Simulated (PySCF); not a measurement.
**C₃H₉NSi₂: excited-state calculation**

C₃H₉NSi₂, computed with TDDFT X3LYP/def2-SVPD, vertical, gas phase, core orbitals frozen in the response (PySCF 2.14.0).

The run did not end well. The geometry comes from this level: GFN2-xTB.

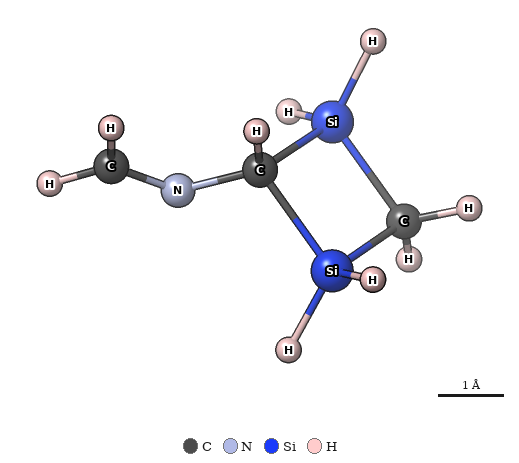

The structure as given in the input (ball-and-stick view, seen at a tilt). Bond lengths as drawn: C–H 1.08 to 1.10 Å, C–N 1.26 to 1.41 Å, C–Si 1.92 to 1.94 Å and H–Si 1.46 to 1.47 Å.

## Input
```
{"job": {"kind": "uv", "xc": "X3LYP", "basis": "def2-SVPD", "nstates": 3, "ntriplets": 0, "tda": false, "scf": {"diis": false, "max_cycle": 80}}, "charge": 0, "multiplicity": 1}
C      2.749152    -0.012136     0.077223
N      1.569591    -0.277186    -0.260798
C      0.469505     0.269978     0.430898
Si    -0.813066    -1.101207     0.917719
C     -2.063398    -0.267841    -0.275253
Si    -0.799866     1.079341    -0.792546
H      3.014215     0.646651     0.914472
H      3.562292    -0.451701    -0.481194
H      0.786899     0.922244     1.264397
H     -1.185174    -1.044582     2.335061
H     -0.392945    -2.449649     0.550290
H     -2.399569    -0.904777    -1.089021
H     -2.959906     0.116242     0.204732
H     -1.168600     2.443542    -0.399961
H     -0.373542     1.039073    -2.187725
```

The first line tells a small driver script what to run in PySCF; the rest is the geometry in Å.

Launch command:
```bash
OMP_NUM_THREADS=1 python <driver script> task.json out
```

## What the program printed
```
final grid: 116816 points
cycle   1  E = -752.9343398804  dE =  4.841e-01  |g| = 4.853e-01  |ddm| = 5.412e+00
cycle   2  E = -752.8557061691  dE =  7.863e-02  |g| = 7.209e-01  |ddm| = 1.706e+00
cycle   3  E = -752.6050292407  dE =  2.507e-01  |g| = 1.255e+00  |ddm| = 2.441e+00
cycle   4  E = -751.3201677015  dE =  1.285e+00  |g| = 2.441e+00  |ddm| = 7.531e+00
cycle   5  E = -745.5295742155  dE =  5.791e+00  |g| = 5.247e+00  |ddm| = 1.044e+01
cycle   6  E = -709.4843245518  dE =  3.605e+01  |g| = 8.004e+00  |ddm| = 2.223e+02
cycle   7  E = -709.3452461718  dE =  1.391e-01  |g| = 9.687e+00  |ddm| = 2.215e+02
cycle   8  E = -658.6745081780  dE =  5.067e+01  |g| = 1.068e+01  |ddm| = 3.324e+02
cycle   9  E = -688.0063609185  dE = -2.933e+01  |g| = 1.111e+01  |ddm| = 3.364e+02
cycle  10  E = -508.8642677661  dE =  1.791e+02  |g| = 1.953e+01  |ddm| = 2.146e+02
[... 60 cycles left out ...]
cycle  71  E = -509.8593646449  dE = -1.408e+02  |g| = 1.403e+01  |ddm| = 4.334e+02
cycle  72  E = -369.0827971127  dE =  1.408e+02  |g| = 2.065e+01  |ddm| = 4.334e+02
cycle  73  E = -509.8593646449  dE = -1.408e+02  |g| = 1.403e+01  |ddm| = 4.334e+02
cycle  74  E = -369.0827971127  dE =  1.408e+02  |g| = 2.065e+01  |ddm| = 4.334e+02
cycle  75  E = -509.8593646449  dE = -1.408e+02  |g| = 1.403e+01  |ddm| = 4.334e+02
cycle  76  E = -369.0827971127  dE =  1.408e+02  |g| = 2.065e+01  |ddm| = 4.334e+02
cycle  77  E = -509.8593646449  dE = -1.408e+02  |g| = 1.403e+01  |ddm| = 4.334e+02
cycle  78  E = -369.0827971127  dE =  1.408e+02  |g| = 2.065e+01  |ddm| = 4.334e+02
cycle  79  E = -509.8593646449  dE = -1.408e+02  |g| = 1.403e+01  |ddm| = 4.334e+02
cycle  80  E = -369.0827971127  dE =  1.408e+02  |g| = 2.065e+01  |ddm| = 4.334e+02
SCF not converged, last energy = -369.0827971127
```

## What the run reported

```json
{"quantity": "outcome", "value": "not converged"}
{"quantity": "total energy", "value": "−369.082797 hartree"}
{"quantity": "HOMO", "value": "−91.82 eV"}
{"quantity": "LUMO", "value": "−90.77 eV"}
{"quantity": "dipole moment", "value": "494.32 D"}
{"quantity": "hardware", "value": "1 CPU thread, shared host"}
{"quantity": "wall time", "value": "88 s"}
{"quantity": "peak memory", "value": "0.74 GiB"}
```

## Diagnosis

Some settings of this run were drawn to be unusual or wrong. The run did not converge. At least one of its steps failed, so the values that rest on that step are not results.

Hardware used: one thread of Arm Neoverse V1. The machine was shared with other jobs.
